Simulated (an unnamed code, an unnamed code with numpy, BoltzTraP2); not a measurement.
## TlCuI2 (invented, alpha-NaFeO2 type): Seebeck coefficient, 300 K against p-type doping, fitted and tested on a withheld row

System: TlCuI2 (invented, alpha-NaFeO2 type), 1 Cu, 1 Tl and 2 I in the cell, space group R-3m. Cell as run: a = 8.248, b = 8.248, c = 8.248 Å, angles 29.1, 29.1, 29.1°, 4 atoms. From the study “TlCuI2 (invented, alpha-NaFeO2 type): band edges, effective masses and transport”.

Method: DFT PBEsol, scalar-relativistic, plane waves, PAW (unnamed code). Settings shared by all rows: cutoff 420 eV. Semilocal functionals usually give gaps that are too small, and light masses that are too light along with them. Spin–orbit coupling is left out, which can shift and split bands of the heavier elements. The structure was built on a prototype and is not known to exist; its stability against other structures was not tested.

Boltzmann transport in rigid bands with a constant relaxation time, without phonon drag. Mean of the diagonal.

Computed values, one withheld:

| p-type doping (cm⁻³) | Seebeck coefficient, 300 K (μV/K) |
| --- | --- |
| 1.000e17 | ? |
| 1.000e18 | 693.7 |
| 3.000e18 | 599.2 |
| 1.000e19 | 495.9 |
| 3.000e19 | 402.6 |
| 1.000e20 | 303.3 |
| 3.000e20 | 218.9 |
| 1.000e21 | 136.9 |

Q: What Seebeck coefficient, 300 K should the row at p-type doping = 1.000e17 cm⁻³ hold? Fit a suitable law to the other rows.

**Law.** For a non-degenerate semiconductor the Seebeck coefficient moves by (k/e) ln 10 = 198 μV/K for each decade of carriers, a straight line in log10 n. Only rows with |S| over 200 μV/K (a picked bound, near the onset of degeneracy) and past any maximum of |S| are used. In symbols, S = c0 + c1 log10 n, with Seebeck coefficient, 300 K in μV/K.

**Fit.** Least squares on 6 rows: the means are 19.2385 for log10 n and 452.267 for the value; the sums about the means are Sxx = 4.34129 and Sxy = -835.62. So c1 = Sxy/Sxx = -192.482 and c0 = 452.267 − c1 × 19.2385 = 4155.33.

| p-type doping (cm⁻³) | log10 n | computed | fit | computed − fit |
| --- | --- | --- | --- | --- |
| 1.000e18 | 18 | 693.7 | 690.65 | 3.05 |
| 3.000e18 | 18.477 | 599.2 | 598.84 | 0.36 |
| 1.000e19 | 19 | 495.9 | 498.17 | -2.27 |
| 3.000e19 | 19.477 | 402.6 | 406.36 | -3.76 |
| 1.000e20 | 20 | 303.3 | 305.69 | -2.39 |
| 3.000e20 | 20.477 | 218.9 | 213.88 | 5.02 |

The slope is -192 μV/K a decade, 97 % of the non-degenerate 198.

**Prediction.** At p-type doping = 1.000e17 cm⁻³, log10 n = 17, so the law predicts 883.14 μV/K. The computed value is 892.1 μV/K, 8.96 above the prediction (1.0 % of it). The row lies beyond the fitted rows, so this is an extrapolation. The miss is 2.8 times the rms residual of the fit, 3.15.

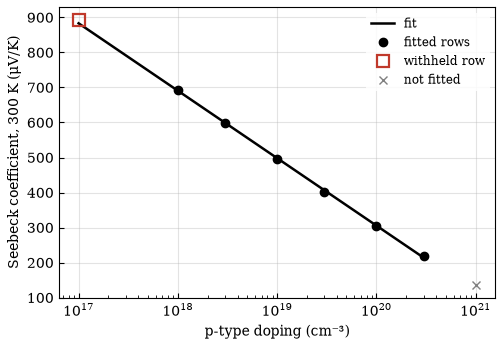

The rows, the fitted law and the withheld row.

Wall times in the study that this comes from, which may hold more runs than are used here (unnamed code, PBEsol, TlCuI2, 4 atoms, cutoff 420 eV), all on 2 threads of Intel Xeon 6975P-C (Granite Rapids), shared host:

| run | k-mesh | dense mesh | runs | wall time |
| --- | --- | --- | --- | --- |
| SCF | 6×6×6 | – | 1 | 4.7 s |
| cell relaxation | 6×6×6 | – | 1 | 32 s |
| cell relaxation | 9×9×9 | – | 2 | 20 to 28 s each |
| SCF | 9×9×9 | – | 1 | 14 s |
| SCF, dense-mesh levels and bands, from a saved state | 9×9×9 | 18×18×18 | 1 | 31 s |
| SCF and states at listed k-points, from a saved state | 9×9×9 | – | 3 | 6.8 to 16 s each |

[Hosts, paths, dates, database ids (printed as entryN), source tags and the programs' standing remarks are cut or masked in the printed files.]
